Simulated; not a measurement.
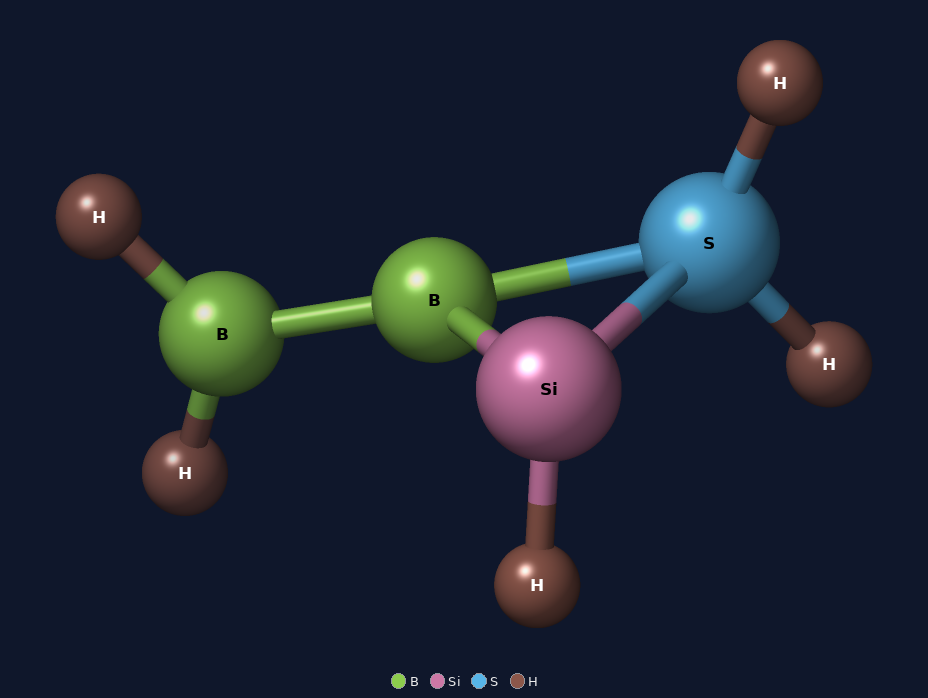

Starting geometry of the run.

The calculation was set up as follows.

```yaml
crystal:
  periodic: [false, false, false]
  atoms:
    - {symbol: B, position_ang: [-0.402823, 1.616169, -1.006099]}
    - {symbol: B, position_ang: [0.151026, 0.350057, -0.153661]}
    - {symbol: Si, position_ang: [-0.033015, -0.093995, 1.708738]}
    - {symbol: S, position_ang: [0.797469, -1.482691, 0.098698]}
    - {symbol: H, position_ang: [0.302325, 2.562986, -1.193611]}
    - {symbol: H, position_ang: [-1.503645, 1.618076, -1.470874]}
    - {symbol: H, position_ang: [2.062952, -1.709789, 0.542069]}
    - {symbol: H, position_ang: [-0.032923, -2.526165, -0.168154]}
    - {symbol: H, position_ang: [-1.443455, -0.235164, 1.624295]}
basis:
  gaussian: {orbitals: def2-SVP}
total_charge: 1
hamiltonian: {xc: pbe, dispersion: d4}
relax: {f_tol: 0.03, max_steps: 250}
```

It was started with:

```sh
dft run in.yaml --threads 2 --pin off --events-out ev --progress --plain --max-ram 4352MiB
```

Result (its end):

```
mean field -20119.88206624 eV, -739.3920281883 hartree, gradient 1.5e-5 eV, S^2 0.000000; 1 other end points of the search recorded, 0 dependent functions left out
the calculation of the forces begins
reference -20119.88209903 eV, -739.3920293935 hartree; 22, 22 occupied and 67, 67 virtual orbitals, 999 factors
Total energy: -20120.07554036 eV, -739.3991382313 hartree
Atom 0 at    -0.532755     1.038300    -0.522742 Å, force    -0.013812     0.013639     0.002493 eV/Å
Atom 1 at    -0.198510    -0.164415     0.513578 Å, force    -0.002754    -0.009615     0.005012 eV/Å
Atom 2 at    -1.091213     1.420073     1.365268 Å, force     0.002607    -0.006651    -0.001674 eV/Å
Atom 3 at     0.552573    -1.753173    -0.211612 Å, force     0.001289     0.013140    -0.005915 eV/Å
Atom 4 at    -0.203708     0.913189    -1.679377 Å, force     0.002659    -0.003592    -0.000389 eV/Å
Atom 5 at    -1.111004     2.128936    -0.352918 Å, force     0.006630    -0.005868    -0.001540 eV/Å
Atom 6 at     1.725601    -1.837214     0.497987 Å, force     0.001335    -0.004924     0.003746 eV/Å
Atom 7 at     1.154994    -1.264336    -1.340287 Å, force     0.001518    -0.004411    -0.002163 eV/Å
Atom 8 at    -0.398067    -0.381877     1.711504 Å, force     0.000527     0.008283     0.000430 eV/Å
Dipole moment:     0.449006    -0.277977    -0.105523 e Å
```

Cost: the calculation behind this (9 atoms in its input) took 70 s on 2 threads of Intel Xeon Platinum 8259CL. The host was shared, and the program was a development build.
